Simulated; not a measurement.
# BGeH8NSi2: what the fields show

```xyz
13

N     1.3111   -0.0391    2.1609
Si    0.4025   -1.1424    1.1255
B    -0.7221   -0.3092   -0.3112
Si   -0.7700   -0.6823   -2.1631
Ge   -0.8574    1.6267   -0.4930
H     2.0300    0.5326    1.7063
H     0.7624    0.5579    2.7875
H     1.4101   -2.0936    0.5244
H    -0.4902   -1.9345    2.0512
H     0.1225   -1.6728   -2.8704
H    -1.5740    0.0774   -3.1873
H     0.0297    2.6473    0.2842
H    -1.6338    2.3974   -1.6002
```

These are results of RKS PBE-D4/def2-SVP, not measurements.

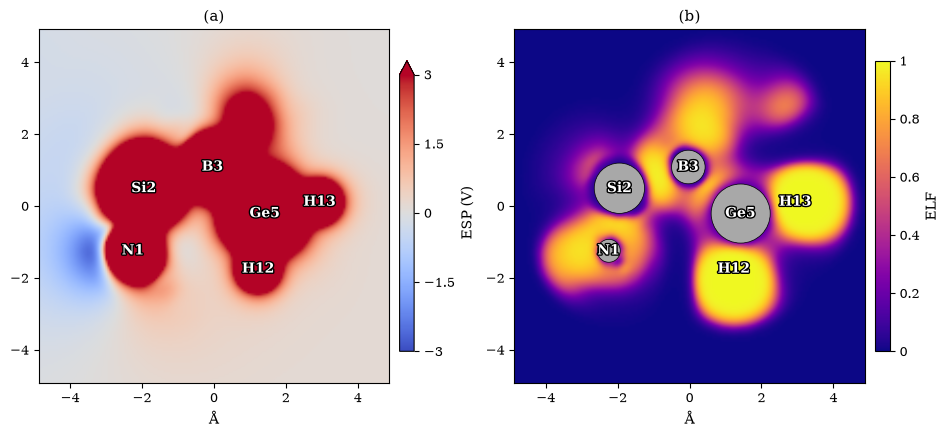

Figure 1. (a) molecular electrostatic potential; (b) electron localisation function on the plane of atoms N1, Si2 and B3. Grey discs cover the atomic cores in the ELF map.

**What does the map show?**

- Atoms in the plane: N, Si, B, Ge and H.
- Si–N (1.76 Å): the ELF peaks at about 0.90 between the atoms; a shared but strongly polarised pair.
- Ge–B (1.95 Å): the ELF peaks at about 0.85 between the atoms (localised, covalent bonding).
- Si–B (2.01 Å): the ELF peaks at about 1 between the atoms: localised, covalent bonding.
- Ge–H (1.56 Å): the ELF climbs to about 1 towards the hydrogen.
- The ELF also peaks beside N1, away from the bonds: lone-pair regions.
- In this plane, outside the dense part of the molecule, the potential is most negative (−2.5 V) near N1.

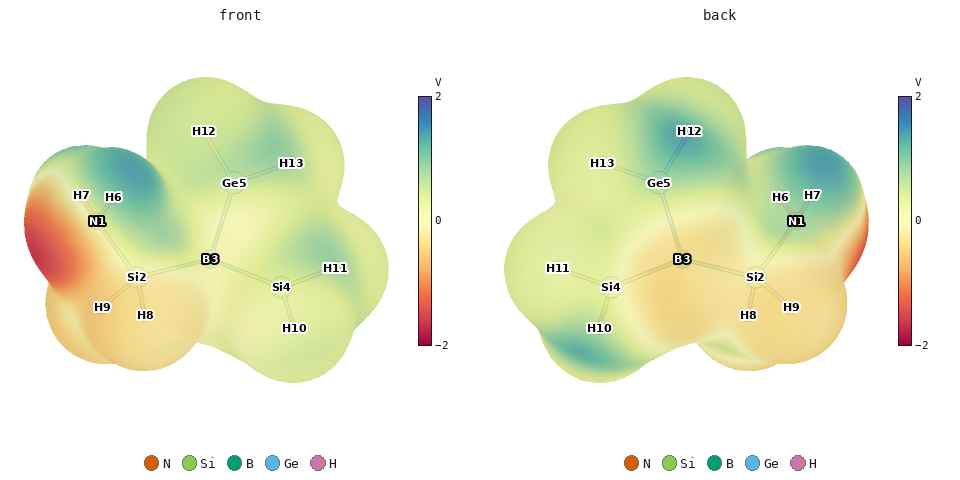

Figure 2. The molecular electrostatic potential painted on the density surface at 0.002 e/bohr³, seen from the front and from behind; red is negative and blue positive.

**Which sites attract a positive test charge, and which a negative one?**

A positive charge is drawn to the negative regions and a negative charge to the positive ones. The most negative region (about −1.6 V) lies over N1, the most positive (about +1.4 V) over Ge5, H6 and H7. N1 is a likely acceptor of a hydrogen bond.

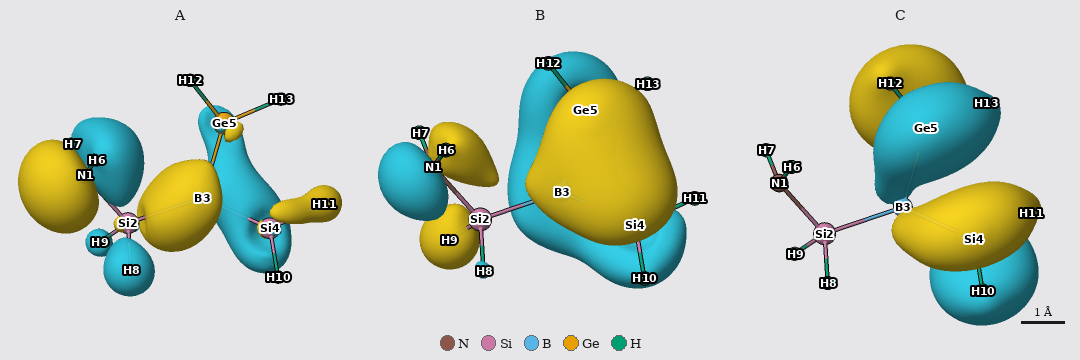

Figure 3. Three frontier orbitals at ±0.08 Å⁻³ᐟ² (yellow and cyan are the two phases), in no order.

**Order the three orbitals by energy and name them.**

B is the HOMO−1 (−5.83 eV). It lies mainly on Ge5 (about 30 %), Si4 (about 25 %), B3 (about 25 %) and N1 (about 10 %). A is the HOMO (−5.27 eV). By Hirshfeld shares it lies mainly on N1 (about 50 %), B3 (about 15 %), Si2 (about 10 %) and Si4 (about 10 %). C is the LUMO (−2.95 eV). By Hirshfeld shares it lies mainly on Ge5 (about 45 %), Si4 (about 40 %) and B3 (about 5 %).

**What is the HOMO–LUMO gap?**

2.32 eV between the orbital energies.

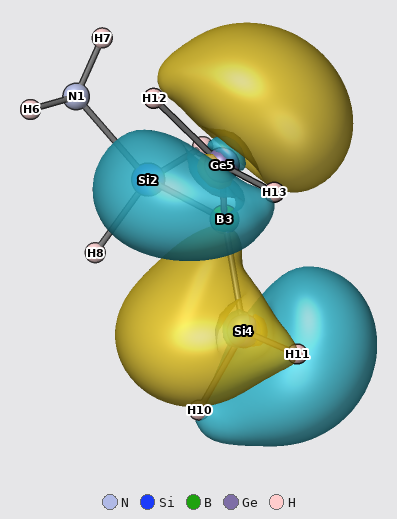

Figure 4. The LUMO at ±0.08 Å⁻³ᐟ² (yellow and cyan are the two phases), seen at an oblique angle.

**Where does this orbital lie, and at what energy?**

Its weight (Hirshfeld) is mainly on Ge5 (about 45 %), Si4 (about 40 %) and B3 (about 5 %). Its energy is −2.95 eV.

Cost: the PBE-D4/def2-SVP relaxation behind this (13 atoms in its input) took 97 s of wall time on 2 threads of Arm Neoverse V1, with a peak memory of 0.2 GiB. The command was `dft run input.yaml --threads 2 --pin off --max-ram 3072MiB --backend cpu --events-out ev --progress --plain --runs-dir out`. The host was shared, so the time is rough. The program was a development build.
